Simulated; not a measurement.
# Conductance against length: (CF2)2 chain with isocyanide ends, between Au (111) faces with adatoms, and longer members

Aim: the decay constant of the conductance with molecular length.

Main program and level: unnamed code; DFT PBE, plane waves, PAW; relaxation of a junction, electrodes held but for their tips, in the first sound run; inputs show where later runs differ.

## 1. The starting structure

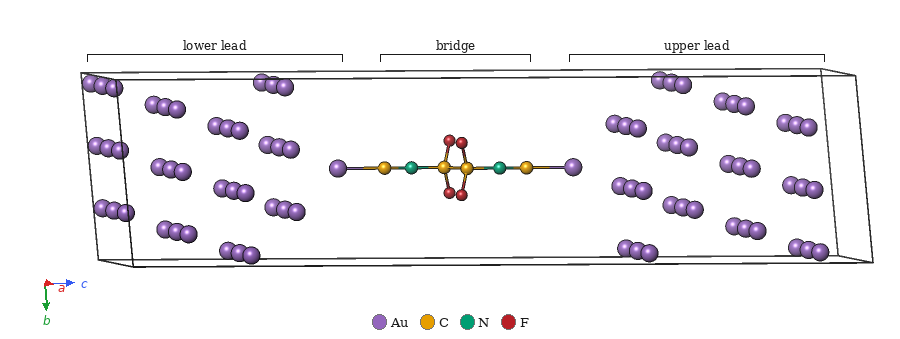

The starting structure, seen from the side, with the c axis across the page (gold purple, carbon orange, nitrogen teal, fluorine red).

The cell holds 84 atoms: 74 Au, 4 C, 2 N and 4 F. Cell: a = 8.825 Å, b = 8.825 Å, c = 31.204 Å, α = 90.0°, β = 90.0°, γ = 60.0°. Electrodes: Au (111) 3x3 face with an adatom; the apex atoms were set 9.924 Å apart; the free molecule is [C-]#[N+]C(F)(F)C(F)(F)[N+]#[C-]. Regions: lower lead, 37 atoms (37 Au); bridge, 10 atoms (4 C, 2 N and 4 F); upper lead, 37 atoms (37 Au). The structure is stacked along c, and the current runs across the ab planes.

## 2. Relaxing the junction, 84 atoms, molecule perfluoroalkane C2, isocyanide ends, units 2

The bridge and the electrodes' tips relax, while 72 atoms stay at the lead's spacing, so that the ends still repeat as a lead.

input.yaml reads:

```yaml
crystal:
  lattice:
    - [8.8246926292, 0.0, 0.0]
    - [4.4123463146, 7.6424079975, 0.0]
    - [0.0, 0.0, 31.2035258352]
  atoms:
    - { symbol: Au, position: [0.722222222, 0.722222222, 0.0] }
    - { symbol: Au, position: [0.722222222, 0.055555556, 0.0] }
    - { symbol: Au, position: [0.722222222, 0.388888889, 0.0] }
    - { symbol: Au, position: [0.055555556, 0.722222222, 0.0] }
    - { symbol: Au, position: [0.055555556, 0.055555556, 0.0] }
    - { symbol: Au, position: [0.055555556, 0.388888889, 0.0] }
    - { symbol: Au, position: [0.388888889, 0.722222222, 0.0] }
    - { symbol: Au, position: [0.388888889, 0.055555556, 0.0] }
    - { symbol: Au, position: [0.388888889, 0.388888889, 0.0] }
    - { symbol: Au, position: [0.833333333, 0.833333333, 0.076971338] }
    - { symbol: Au, position: [0.833333333, 0.166666667, 0.076971338] }
    - { symbol: Au, position: [0.833333333, 0.5, 0.076971338] }
    - { symbol: Au, position: [0.166666667, 0.833333333, 0.076971338] }
    - { symbol: Au, position: [0.166666667, 0.166666667, 0.076971338] }
    - { symbol: Au, position: [0.166666667, 0.5, 0.076971338] }
    - { symbol: Au, position: [0.5, 0.833333333, 0.076971338] }
    - { symbol: Au, position: [0.5, 0.166666667, 0.076971338] }
    - { symbol: Au, position: [0.5, 0.5, 0.076971338] }
    - { symbol: Au, position: [0.944444444, 0.944444444, 0.153942675] }
    - { symbol: Au, position: [0.944444444, 0.277777778, 0.153942675] }
    - { symbol: Au, position: [0.944444444, 0.611111111, 0.153942675] }
    - { symbol: Au, position: [0.277777778, 0.944444444, 0.153942675] }
    - { symbol: Au, position: [0.277777778, 0.277777778, 0.153942675] }
    - { symbol: Au, position: [0.277777778, 0.611111111, 0.153942675] }
    - { symbol: Au, position: [0.611111111, 0.944444444, 0.153942675] }
    - { symbol: Au, position: [0.611111111, 0.277777778, 0.153942675] }
    - { symbol: Au, position: [0.611111111, 0.611111111, 0.153942675] }
    - { symbol: Au, position: [0.055555556, 0.055555556, 0.230914013] }
    - { symbol: Au, position: [0.055555556, 0.388888889, 0.230914013] }
    - { symbol: Au, position: [0.055555556, 0.722222222, 0.230914013] }
    - { symbol: Au, position: [0.388888889, 0.055555556, 0.230914013] }
    - { symbol: Au, position: [0.388888889, 0.388888889, 0.230914013] }
    - { symbol: Au, position: [0.388888889, 0.722222222, 0.230914013] }
    - { symbol: Au, position: [0.722222222, 0.055555556, 0.230914013] }
    - { symbol: Au, position: [0.722222222, 0.388888889, 0.230914013] }
    - { symbol: Au, position: [0.722222222, 0.722222222, 0.230914013] }
    - { symbol: Au, position: [0.5, 0.5, 0.302497357] }
    - { symbol: C, position: [0.46736879, 0.500000263, 0.367064593] }
    - { symbol: "N", position: [0.448556882, 0.500000415, 0.404287635] }
    - { symbol: C, position: [0.424620897, 0.500000362, 0.449697699] }
    - { symbol: F, position: [0.411381769, 0.357554046, 0.460825215] }
    - { symbol: F, position: [0.268935356, 0.642446502, 0.460825256] }
    - { symbol: C, position: [0.575378193, 0.500000361, 0.473330951] }
    - { symbol: F, position: [0.588617227, 0.642446781, 0.462203462] }
    - { symbol: F, position: [0.731063707, 0.357554281, 0.462203351] }
    - { symbol: "N", position: [0.551442362, 0.500000096, 0.518741018] }
    - { symbol: C, position: [0.532630734, 0.500000061, 0.555964057] }
    - { symbol: Au, position: [0.5, 0.5, 0.620531306] }
    - { symbol: Au, position: [0.277777778, 0.277777778, 0.69211465] }
    - { symbol: Au, position: [0.277777778, 0.611111111, 0.69211465] }
    - { symbol: Au, position: [0.277777778, 0.944444444, 0.69211465] }
    - { symbol: Au, position: [0.611111111, 0.277777778, 0.69211465] }
    - { symbol: Au, position: [0.611111111, 0.611111111, 0.69211465] }
    - { symbol: Au, position: [0.611111111, 0.944444444, 0.69211465] }
    - { symbol: Au, position: [0.944444444, 0.277777778, 0.69211465] }
    - { symbol: Au, position: [0.944444444, 0.611111111, 0.69211465] }
    - { symbol: Au, position: [0.944444444, 0.944444444, 0.69211465] }
    - { symbol: Au, position: [0.388888889, 0.388888889, 0.769085987] }
    - { symbol: Au, position: [0.388888889, 0.722222222, 0.769085987] }
    - { symbol: Au, position: [0.388888889, 0.055555556, 0.769085987] }
    - { symbol: Au, position: [0.722222222, 0.388888889, 0.769085987] }
    - { symbol: Au, position: [0.722222222, 0.722222222, 0.769085987] }
    - { symbol: Au, position: [0.722222222, 0.055555556, 0.769085987] }
    - { symbol: Au, position: [0.055555556, 0.388888889, 0.769085987] }
    - { symbol: Au, position: [0.055555556, 0.722222222, 0.769085987] }
    - { symbol: Au, position: [0.055555556, 0.055555556, 0.769085987] }
    - { symbol: Au, position: [0.5, 0.5, 0.846057325] }
    - { symbol: Au, position: [0.5, 0.833333333, 0.846057325] }
    - { symbol: Au, position: [0.5, 0.166666667, 0.846057325] }
    - { symbol: Au, position: [0.833333333, 0.5, 0.846057325] }
    - { symbol: Au, position: [0.833333333, 0.833333333, 0.846057325] }
    - { symbol: Au, position: [0.833333333, 0.166666667, 0.846057325] }
    - { symbol: Au, position: [0.166666667, 0.5, 0.846057325] }
    - { symbol: Au, position: [0.166666667, 0.833333333, 0.846057325] }
    - { symbol: Au, position: [0.166666667, 0.166666667, 0.846057325] }
    - { symbol: Au, position: [0.611111111, 0.611111111, 0.923028662] }
    - { symbol: Au, position: [0.611111111, 0.944444444, 0.923028662] }
    - { symbol: Au, position: [0.611111111, 0.277777778, 0.923028662] }
    - { symbol: Au, position: [0.944444444, 0.611111111, 0.923028662] }
    - { symbol: Au, position: [0.944444444, 0.944444444, 0.923028662] }
    - { symbol: Au, position: [0.944444444, 0.277777778, 0.923028662] }
    - { symbol: Au, position: [0.277777778, 0.611111111, 0.923028662] }
    - { symbol: Au, position: [0.277777778, 0.944444444, 0.923028662] }
    - { symbol: Au, position: [0.277777778, 0.277777778, 0.923028662] }
kpoints:
  mp_grid: { grid: [2, 2, 1] }
scf:
  occupations: { method: fermi_dirac, width: 0.1 }
hamiltonian:
  xc: pbe
relax:
  constraints:
    - { sites: [0, 1, 2, 3, 4, 5, 6, 7, 8, 9, 10, 11, 12, 13, 14, 15, 16, 17, 18, 19, 20, 21, 22, 23, 24, 25, 26, 27, 28, 29, 30, 31, 32, 33, 34, 35, 48, 49, 50, 51, 52, 53, 54, 55, 56, 57, 58, 59, 60, 61, 62, 63, 64, 65, 66, 67, 68, 69, 70, 71, 72, 73, 74, 75, 76, 77, 78, 79, 80, 81, 82, 83] }
  f_tol: 0.05
  max_steps: 35
```

Command:

```bash
dft run input.yaml --threads 16 --pin off --max-ram 61440MiB --backend cuda --events-out ev --progress --plain --runs-dir out --max-vram 78GiB
```

Numbers of over 12 decimals in the logs are rounded to 6 here.

The log of the run:

```text
Warning: the atoms were moved onto the symmetric positions of the space group found under crystal.symmetry.tolerance 1.0e-5 (fractional; no operation is sought that the atoms, as they stand in a round, miss by more than twice it, and no atom is moved by as much as it), and the run uses the moved positions. Before a round's move an operation carried an atom to 7.43e-6 Å from where it should land, the largest such dist [...]
[...]
SCF 1 converged in 8 iterations: F = -978040.908746 eV  dr2 = 4.11e-6
[...]
SCF 2 converged in 5 iterations: F = -978041.077153 eV  dr2 = 8.30e-5
[...]
SCF 3 converged in 6 iterations: F = -978041.133741 eV  dr2 = 1.79e-6
[...]
SCF 4 converged in 5 iterations: F = -978041.141254 eV  dr2 = 6.80e-6
[...]
SCF 5 converged in 6 iterations: F = -978041.144636 eV  dr2 = 9.94e-8
[...]
SCF 6 converged in 6 iterations: F = -978041.148134 eV  dr2 = 3.35e-7
[...]
SCF 7 converged in 6 iterations: F = -978041.152828 eV  dr2 = 2.06e-7
[...]
SCF 8 converged in 3 iterations: F = -978041.152828 eV  dr2 = 4.87e-8
[...]
SCF 9 converged in 7 iterations: F = -978041.155897 eV  dr2 = 6.79e-8
[...]
SCF converged after 7 iterations
[...]
- { symbol: Au, position: [0.611111111, 0.277778, 0.153943] }
    - { symbol: Au, position: [0.611111, 0.611111111, 0.153943] }
    - { symbol: Au, position: [0.055556, 0.055556, 0.230914] }
    - { symbol: Au, position: [0.055556, 0.388889, 0.230914] }
    - { symbol: Au, position: [0.055556, 0.722222, 0.230914] }
    - { symbol: Au, position: [0.388888889, 0.055556, 0.230914] }
    - { symbol: Au, position: [0.388889, 0.388889, 0.230914] }
    - { symbol: Au, position: [0.388889, 0.722222, 0.230914] }
    - { symbol: Au, position: [0.722222, 0.055556, 0.230914] }
    - { symbol: Au, position: [0.722222, 0.388889, 0.230914] }
    - { symbol: Au, position: [0.722222, 0.722222, 0.230914] }
    - { symbol: Au, position: [0.499427, 0.500037, 0.302343] }
    - { symbol: C, position: [0.488300, 0.499987, 0.364602] }
    - { symbol: N, position: [0.475743, 0.499939, 0.402536] }
    - { symbol: C, position: [0.430055, 0.499960, 0.445623] }
    - { symbol: F, position: [0.417049, 0.355996, 0.453964] }
    - { symbol: F, position: [0.273018, 0.643854, 0.453951] }
    - { symbol: C, position: [0.569945, 0.500040, 0.477405] }
    - { symbol: F, position: [0.582951, 0.644004, 0.469065] }
    - { symbol: F, position: [0.726982, 0.356146, 0.469077] }
    - { symbol: N, position: [0.524257, 0.500061, 0.520492] }
    - { symbol: C, position: [0.511700, 0.500013, 0.558427] }
    - { symbol: Au, position: [0.500573, 0.499963, 0.620686] }
    - { symbol: Au, position: [0.277778, 0.277778, 0.692115] }
    - { symbol: Au, position: [0.277778, 0.611111111, 0.692115] }
    - { symbol: Au, position: [0.277778, 0.944444, 0.692115] }
    - { symbol: Au, position: [0.611111111, 0.277778, 0.692115] }
    - { symbol: Au, position: [0.611111, 0.611111111, 0.692115] }
    - { symbol: Au, position: [0.611111, 0.944444, 0.692115] }
    - { symbol: Au, position: [0.944444, 0.277778, 0.692115] }
    - { symbol: Au, position: [0.944444, 0.611111111, 0.692115] }
    - { symbol: Au, position: [0.944444, 0.944444, 0.692115] }
    - { symbol: Au, position: [0.388889, 0.388889, 0.769086] }
    - { symbol: Au, position: [0.388889, 0.722222, 0.769086] }
    - { symbol: Au, position: [0.388888889, 0.055556, 0.769086] }
    - { symbol: Au, position: [0.722222, 0.388889, 0.769086] }
    - { symbol: Au, position: [0.722222, 0.722222, 0.769086] }
    - { symbol: Au, position: [0.722222, 0.055556, 0.769086] }
    - { symbol: Au, position: [0.055556, 0.388889, 0.769086] }
    - { symbol: Au, position: [0.055556, 0.722222, 0.769086] }
    - { symbol: Au, position: [0.055556, 0.055556, 0.769086] }
    - { symbol: Au, position: [0.5, 0.500000, 0.846057] }
    - { symbol: Au, position: [0.500000, 0.833333, 0.846057] }
    - { symbol: Au, position: [0.5, 0.166666667, 0.846057] }
    - { symbol: Au, position: [0.833333, 0.500000, 0.846057] }
    - { symbol: Au, position: [0.833333, 0.833333, 0.846057] }
    - { symbol: Au, position: [0.833333, 0.166666667, 0.846057] }
    - { symbol: Au, position: [0.166667, 0.500000, 0.846057] }
    - { symbol: Au, position: [0.166667, 0.833333, 0.846057] }
    - { symbol: Au, position: [0.166667, 0.166666667, 0.846057] }
    - { symbol: Au, position: [0.611111, 0.611111111, 0.923029] }
    - { symbol: Au, position: [0.611111, 0.944444, 0.923029] }
    - { symbol: Au, position: [0.611111111, 0.277778, 0.923029] }
    - { symbol: Au, position: [0.944444, 0.611111111, 0.923029] }
    - { symbol: Au, position: [0.944444, 0.944444, 0.923029] }
    - { symbol: Au, position: [0.944444, 0.277778, 0.923029] }
    - { symbol: Au, position: [0.277778, 0.611111111, 0.923029] }
    - { symbol: Au, position: [0.277778, 0.944444, 0.923029] }
    - { symbol: Au, position: [0.277778, 0.277778, 0.923029] }
```

Elapsed: 15 s, on 1 × NVIDIA GB200 with 16 threads of Arm Neoverse V2, shared host; peak memory 1.9 GiB; 48 s of CPU time.

Relaxation path:

```
step  energy less that of the first step (eV)  largest force component (eV/Å)
   1                                   0.0000                          2.0668
   2                                  -0.1684                          0.8052
   3                                  -0.2250                          0.2641
   4                                  -0.2325                          0.1556
   5                                  -0.2359                          0.1036
   6                                  -0.2394                          0.0837
   7                                  -0.2441                          0.0445
   8                                  -0.2441                          0.0444
   9                                  -0.2472                          0.0340
```

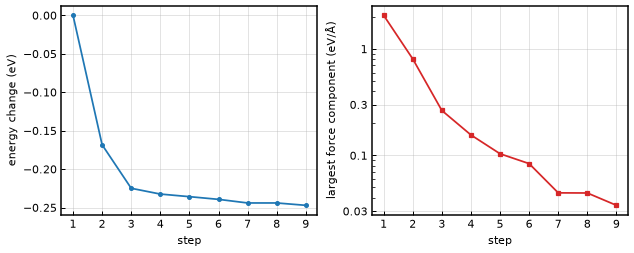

Energy and largest force along the relaxation.

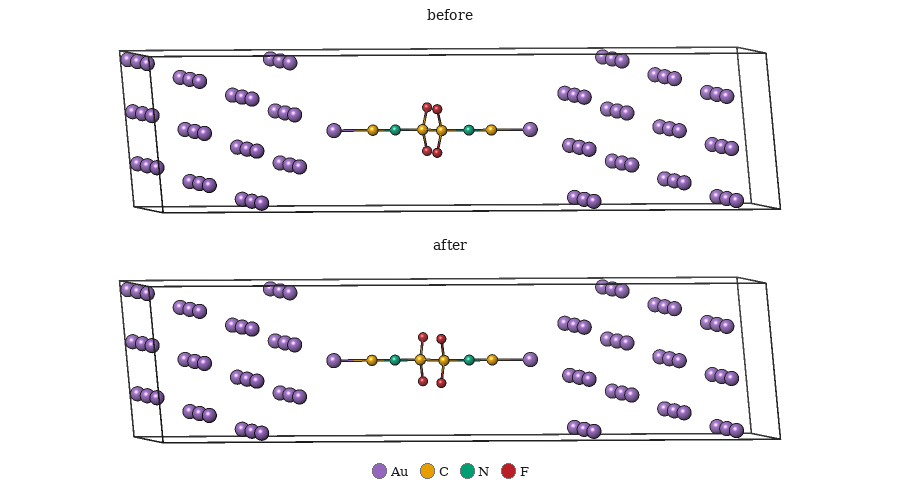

The structure before and after the relaxation, drawn at the same scale.

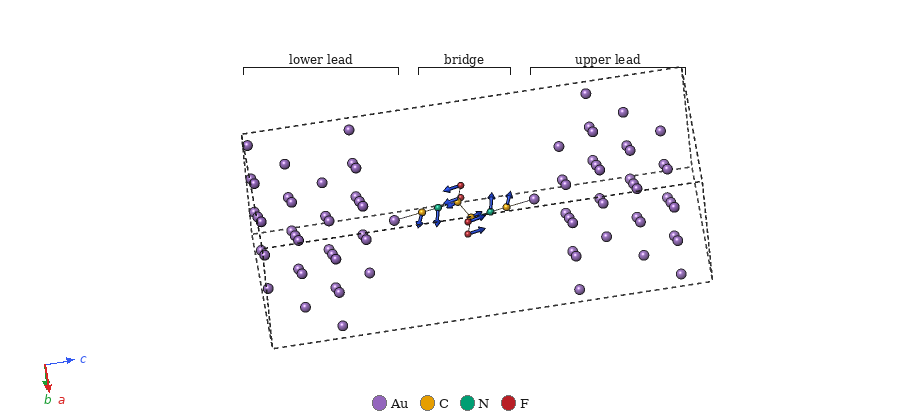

Displacements in the relaxation, exaggerated; the longest in the cell stands for 0.25 Å.

The atoms that moved most (Å):

```
atom      dx      dy      dz  length
 N39   0.240   0.000  -0.055   0.246
 N46  -0.240   0.000   0.055   0.246
 F45  -0.042  -0.011   0.214   0.219
 F42   0.042   0.011  -0.214   0.219
 F41   0.043  -0.012  -0.214   0.219
 F44  -0.043   0.012   0.214   0.219
 C38   0.185   0.000  -0.077   0.200
 C47  -0.185   0.000   0.077   0.200
```

Numbers from this step:

* energy at zero smearing: -978040.5526 eV

The largest force component on a free atom ends at 0.034 eV/Å, under the limit of 0.05. The apex atoms end 9.93 Å apart, and their nearest bridge atoms lie at 1.95 Å (Au–C) and 1.95 Å (Au–C).

[end of part 1 of 5]

[Logs are printed without paths, hosts, clocks, repeated set-up lines and the standing remarks that a program may print on its own settings, such as how far it seeks lower states.]

[Hosts, paths, dates, database ids (printed as entryN), source tags and the programs' standing remarks are cut or masked in the printed files.]
